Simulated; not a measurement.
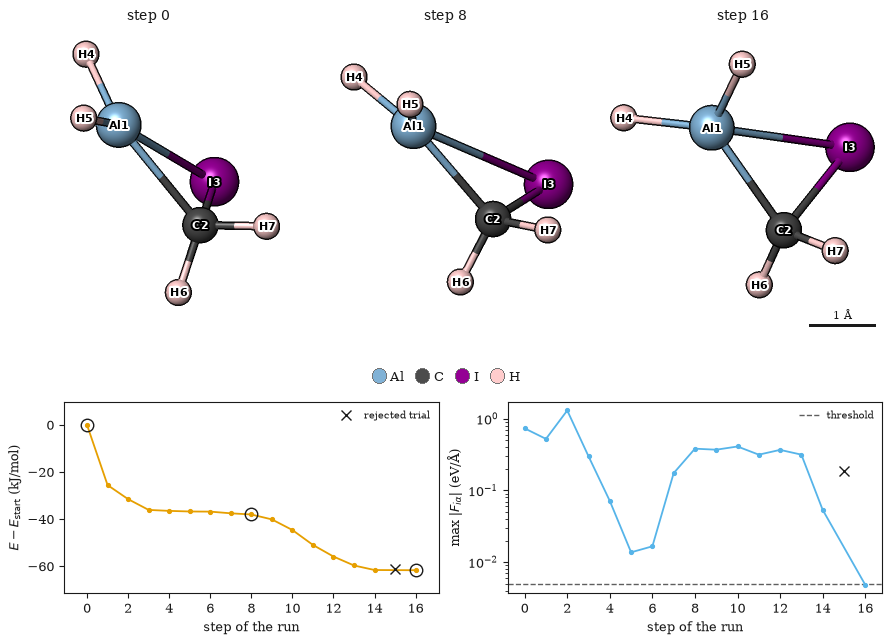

Frames of a relaxation of CH4AlI, marked on the history of the run. Style: ball-and-stick. Shown from a free direction.

Method: RKS PBE0-D4/def2-TZVP. Settings: force threshold 0.005 eV/Å; at most 200 steps.

**What happens along the run?**

The energy falls by 61.6 kJ/mol in 15 accepted moves (16 points after the start). The largest force component goes from 0.73 to 0.0048 eV/Å. The line search rejected the trial step at point 15 of the run, counted from 0. The largest moves after the best rigid fit, 1.33 Å, are those of H4 and H5. Largest moves by element: H 1.33 Å, I 0.99 Å, C 0.19 Å, Al 0.05 Å. Among the contacts that change: Al1–I3 2.956 → 2.828 Å, Al1–C2 2.015 → 1.962 Å, Al1–H4 1.542 → 1.582 Å, C2–H6 1.092 → 1.087 Å. Among the angles between lasting bonds that change: I3–Al1–H5 162.9° → 108.6°, I3–Al1–H4 81.8° → 108.7°, C2–Al1–H4 129.7° → 117.7°. The run took 30 s on 2 threads of Intel Xeon 6975P-C (shared host). From step 0 to 8: I and H atoms move most (0.57 Å), energy −38.0 kJ/mol. From step 8 to 16: H5 moves most (0.94 Å), energy −23.7 kJ/mol.
